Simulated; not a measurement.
**C$_{4}$H$_{8}$O$_{2}$: energy and gradient calculation**

System: C$_{4}$H$_{8}$O$_{2}$ (2-methyl-1,3-dioxolane), SMILES CC1OCCO1.
Method: HF/def2-TZVP, RHF.

The geometry comes from this level: PBE0-D4/def2-TZVP. Figures and captions count atoms from 1; the log counts them from 0 in places.

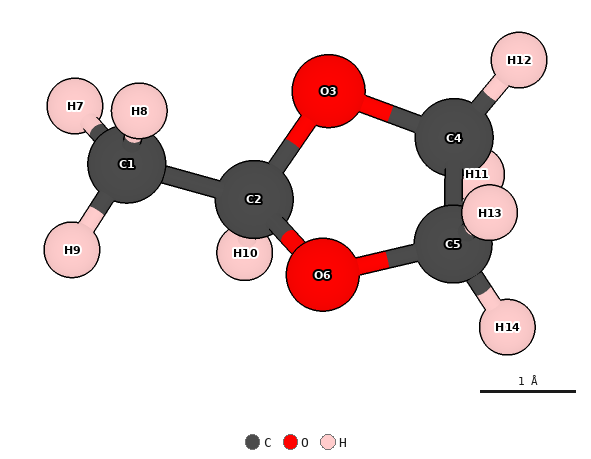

Fig. 1: The input geometry (ball-and-stick view, seen at a tilt; atoms are numbered from 1 in the order of the input).

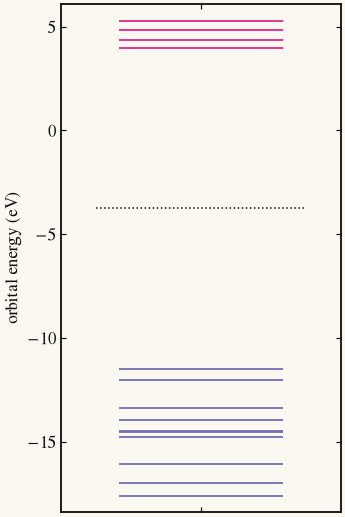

Fig. 2: Orbital energies near the frontier; the dotted line parts filled from empty levels, and levels within 0.02 eV of each other stand side by side. Highest filled −11.48 eV, lowest empty 3.96 eV, 15.44 eV apart.

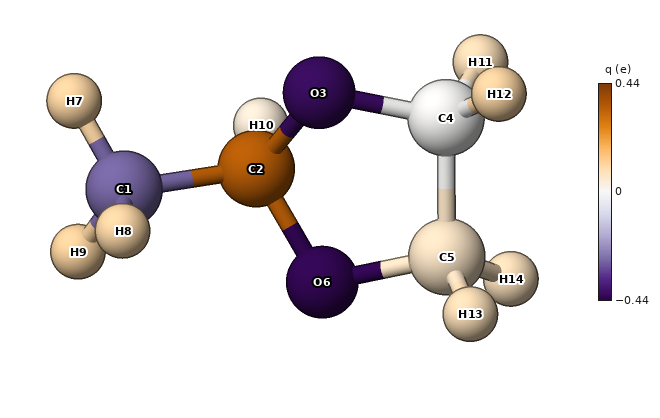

Fig. 3: Mulliken charges, as the colour of each atom (ball-and-stick view, seen at a tilt; atoms are numbered from 1 in the order of the input; Mulliken charges depend strongly on the basis). By element: C −0.27 to +0.34, O −0.42 to −0.41 and H +0.04 to +0.11 e.

The input and output of the run follow.

Input file:
```yaml
crystal:
  periodic: [false, false, false]
  atoms:
    - symbol: C
      position_ang: [-0.003450, -1.525140, -1.375460]
    - symbol: C
      position_ang: [-0.284810, -0.665480, -0.180160]
    - symbol: O
      position_ang: [0.889530, -0.412070, 0.541000]
    - symbol: C
      position_ang: [0.591770, 0.740530, 1.295600]
    - symbol: C
      position_ang: [-0.297700, 1.554300, 0.352640]
    - symbol: O
      position_ang: [-0.775550, 0.597900, -0.576540]
    - symbol: H
      position_ang: [0.375510, -2.496820, -1.055720]
    - symbol: H
      position_ang: [0.738000, -1.037790, -2.009810]
    - symbol: H
      position_ang: [-0.920550, -1.675350, -1.946180]
    - symbol: H
      position_ang: [-1.025480, -1.140000, 0.489930]
    - symbol: H
      position_ang: [0.054530, 0.470630, 2.214910]
    - symbol: H
      position_ang: [1.524720, 1.237490, 1.560580]
    - symbol: H
      position_ang: [0.264160, 2.320320, -0.189230]
    - symbol: H
      position_ang: [-1.130690, 2.031470, 0.878420]
basis:
  gaussian: {orbitals: def2-TZVP, fitting: {mean_field: def2-universal-jkfit}}
accuracy: medium
hamiltonian: {xc: hf}
output: {forces: true, orbitals: {seedname: orbitals}}
```

Launch command:
```bash
dft run molecule.yaml --threads 1 --pin off --max-ram 3480MiB --events-out events.jsonl --progress --plain --runs-dir runs
```

The program's output:
```
Functional definition: HF
  name "HF"
  exchange = exact_x
  correlation = 0
598 factors; integrals over basis functions are off by at most 8.7e-1 eV
mean field evaluation 1: about -8321.6743 eV, gradient 4.0e1 eV
mean field evaluation 2: about -8324.9304 eV, gradient 1.8e1 eV
mean field evaluation 4: about -8325.5798 eV, gradient 1.1e0 eV
mean field -8325.58337413 eV, -305.9595457162 hartree, gradient 1.6e-5 eV, S^2 0.000000; 0 other end points of the search recorded, 0 dependent functions left out
the calculation of the forces begins
reference -8325.58337413 eV, -305.9595457162 hartree; 24, 24 occupied and 210, 210 virtual orbitals, 598 factors
Total energy: -8325.58337413 eV, -305.9595457162 hartree
Atom 0 at    -0.003450    -1.525140    -1.375460 Å, force     0.052830    -0.205033    -0.302767 eV/Å
Atom 1 at    -0.284810    -0.665480    -0.180160 Å, force    -0.065702     0.231707     0.231892 eV/Å
Atom 2 at     0.889530    -0.412070     0.541000 Å, force    -0.850446     0.396670     0.029946 eV/Å
Atom 3 at     0.591770     0.740530     1.295600 Å, force     0.347131    -0.192469     0.172299 eV/Å
Atom 4 at    -0.297700     1.554300     0.352640 Å, force    -0.207560     0.205380    -0.278496 eV/Å
Atom 5 at    -0.775550     0.597900    -0.576540 Å, force     0.462196    -0.253648     0.693349 eV/Å
Atom 6 at     0.375510    -2.496820    -1.055720 Å, force    -0.084643     0.250508    -0.090073 eV/Å
Atom 7 at     0.738000    -1.037790    -2.009810 Å, force    -0.204693    -0.159030     0.159988 eV/Å
Atom 8 at    -0.920550    -1.675350    -1.946180 Å, force     0.239588     0.034367     0.132289 eV/Å
Atom 9 at    -1.025480    -1.140000     0.489930 Å, force     0.344716     0.223688    -0.306850 eV/Å
Atom 10 at     0.054530     0.470630     2.214910 Å, force     0.230052     0.059816    -0.338124 eV/Å
Atom 11 at     1.524720     1.237490     1.560580 Å, force    -0.335480    -0.141156    -0.072810 eV/Å
Atom 12 at     0.264160     2.320320    -0.189230 Å, force    -0.208092    -0.279308     0.195598 eV/Å
Atom 13 at    -1.130690     2.031470     0.878420 Å, force     0.280103    -0.171492    -0.226239 eV/Å
Dipole moment:    -0.047371     0.124947     0.248938 e Å
```

Key numbers:

| quantity | value |
| --- | --- |
| outcome | converged |
| total energy | −305.959546 hartree |
| basis functions | 234 |
| largest force | 0.939 eV/Å |
| SCF solution under orbital rotations | stable |
| HOMO | −11.48 eV |
| LUMO | 3.96 eV |
| dipole moment | 1.36 D |
| hardware | 1 thread of Arm Neoverse V2, 24 GiB of memory available, shared host |
| wall time | 3.6 s |
| peak memory | 0.34 GiB |
